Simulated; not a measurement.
# Layer-resolved density of states of 1T-HfSSe bilayer

The density of states of 1T-HfSSe bilayer, projected onto the atoms of each layer (PBE-D3(BJ), 18 × 18 k-points in the plane). Symbols along the top name the layers, the dashed line is the valence edge. The brightest or darkest 1 % of values share one colour.

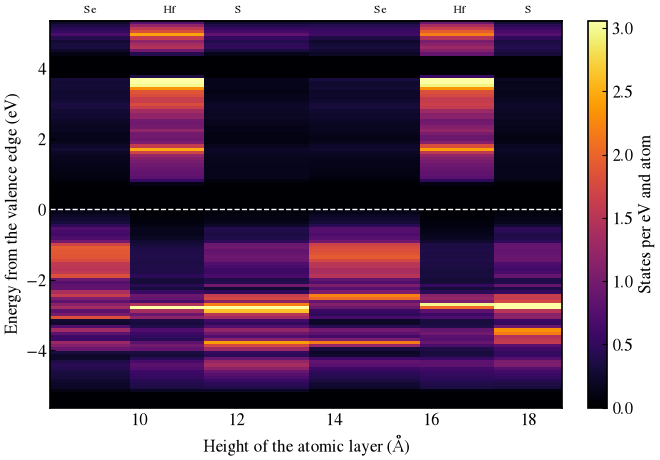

On this mesh of k-points the gap is 0.64 eV, and no layer has states in it. In the top 1 eV of the valence band the Se layers at 9.0 and 15.0 Å have the most states per atom (0.58 per eV), in the lowest 1 eV of the conduction band the Hf layers at 10.6 and 16.6 Å (0.84). Spin–orbit coupling is left out. Whether such a sheet can be made isn't tested here.

Values given without a source come from calculations.

Cost of the run (SCF, bands and DOS, PBE-D3(BJ), HfSeS, 6 atoms, k-mesh 18×18×1, cutoff 420 eV): 32 s of wall time on 4 threads of AMD EPYC 9R14 (Zen 4), shared host.
